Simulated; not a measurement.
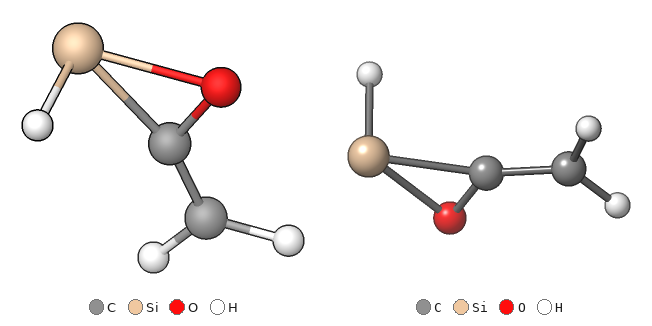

Two views of one molecule.

The species has charge −1 and is a spin singlet. Computed geometry: PBE-D4/def2-SVPD optimisation. No frequency run is at hand to confirm it as a minimum.

Question: Count the atoms of each element.

Answer: C₂H₃OSi⁻, 7 atoms: 2 carbon, 3 hydrogen, 1 oxygen and 1 silicon.

Question: Count the bonded pairs by element.

Answer: 2 C–H, 1 C–C, 1 C–Si, 1 O–Si, 1 Si–H, 1 C–O. Sticks follow a distance rule.

The run behind this (7 atoms in its input) took 34 s on 2 threads of Arm Neoverse V1. The host was shared, and the program was a development build.
